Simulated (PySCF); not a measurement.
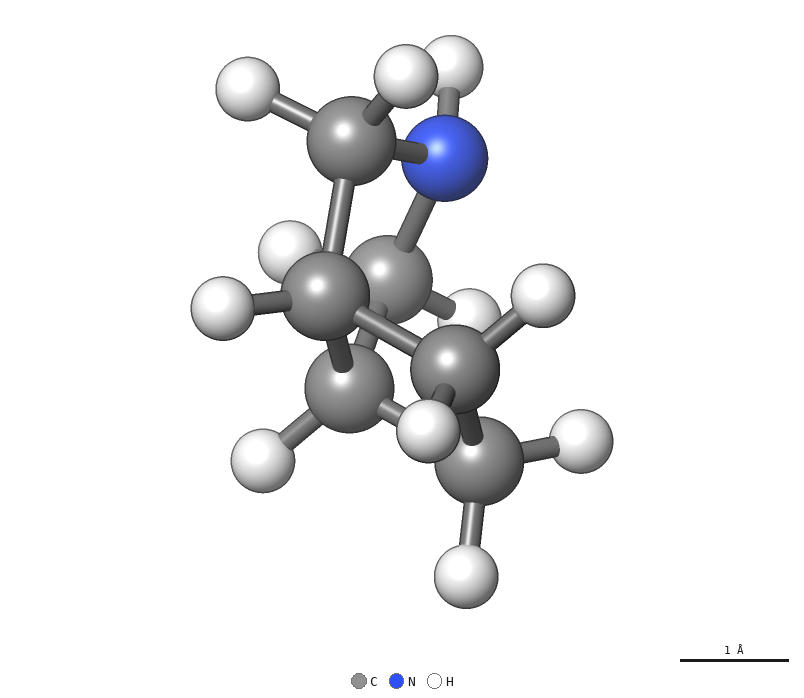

Every bond is drawn as one stick, whatever its order.

The computed structure is the end point of a GFN2-xTB optimisation. No frequency run is at hand to confirm it as a minimum.

Description:

Formula C₆H₁₁N. SMILES: `C1C[C@H]2CNC[C@@H]12`. Independent rings (smallest set): 1 of 4 members, 1 of 5 members. Among its groups: secondary amine. The point group is Cs. Coordination, clear cases only: 2 C tetrahedral; 1 N trigonal pyramidal.

More results for the same structure follow; atom numbers are the same in all pictures, views and colours differ.

## Geometry

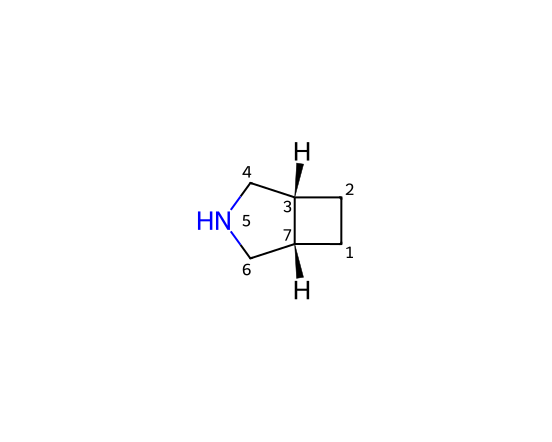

A structural formula, with wedges where it has stereocentres; small numbers name the atoms. The configuration is that of a computed structure (GFN2-xTB).

Assign CIP descriptors.

Answer. C3: R; C7: S.

## Electronic properties

No frequency run is at hand to confirm it as a minimum. Method: PBE0/pcSseg-1, gas phase (PySCF 2.14.0).

Computed properties:

- dipole moment: 1.05 D
- HOMO energy (Kohn–Sham orbital): −6.30 eV
- LUMO energy (Kohn–Sham orbital): 1.31 eV
- HOMO–LUMO gap: 7.60 eV

## NMR shielding

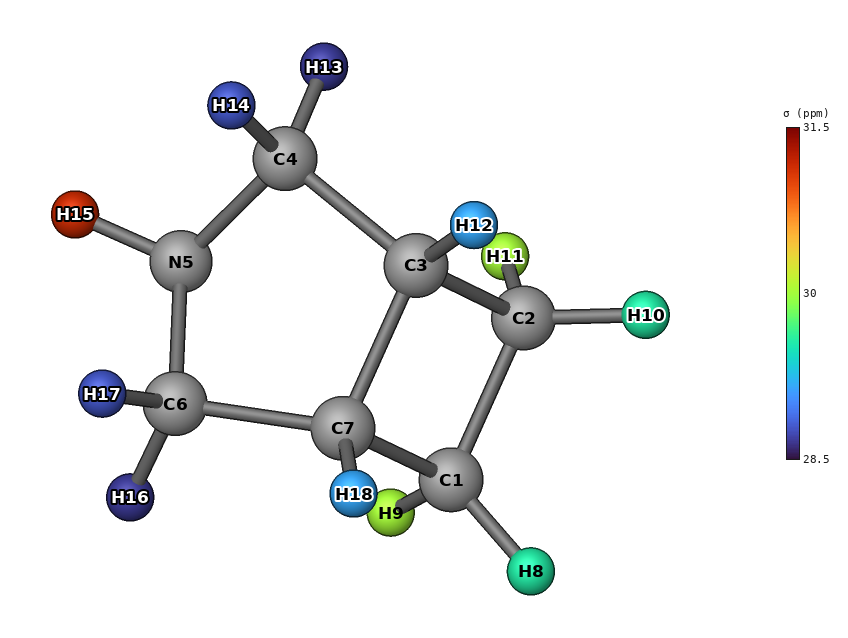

Atoms are coloured by their isotropic NMR shieldings (H only, the others grey). No frequency run is at hand to confirm it as a minimum. Level of theory: GIAO PBE0/pcSseg-1 NMR shielding, non-relativistic, gas phase (PySCF 2.14.0).

Give the isotropic NMR shieldings of the H atoms atom by atom.

```tsv
atom	σ (ppm)
H8	29.57
H9	30.02
H10	29.57
H11	30.02
H12	29.16
H13	28.69
H14	28.80
H15	31.14
H16	28.69
H17	28.80
H18	29.16
```

## Charges

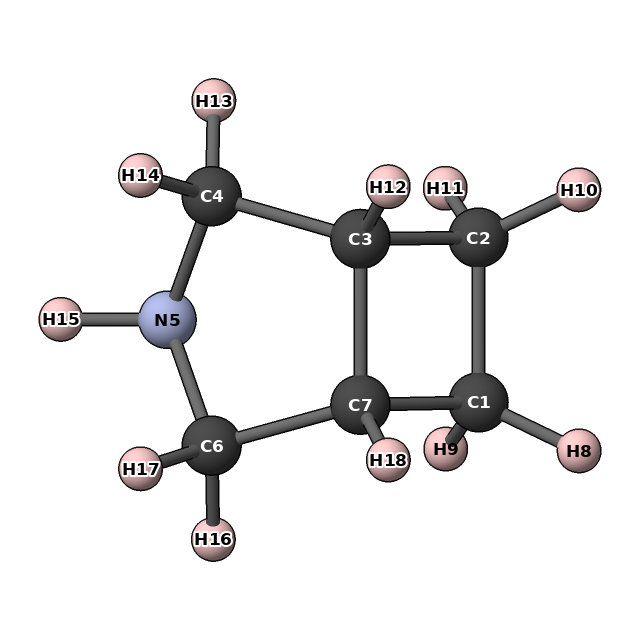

The questions are on Mulliken charges. No frequency run is at hand to confirm it as a minimum. Method: PBE0/pcSseg-1, gas phase (PySCF 2.14.0).

Give the Mulliken charges atom by atom.

```tsv
atom	value (e)
C1	−0.12
C2	−0.12
C3	−0.31
C4	0.05
N5	−0.51
C6	0.05
C7	−0.30
H8	0.11
H9	0.11
H10	0.11
H11	0.11
H12	0.10
H13	0.12
H14	0.10
H15	0.17
H16	0.12
H17	0.10
H18	0.10
```

Mulliken values depend strongly on the basis set and can even reverse the polarity of a bond.

Timing: the PBE0/pcSseg-1 NMR shielding run behind this (18 atoms in its input) took 25 s (wall time) on one thread (processor not recorded).
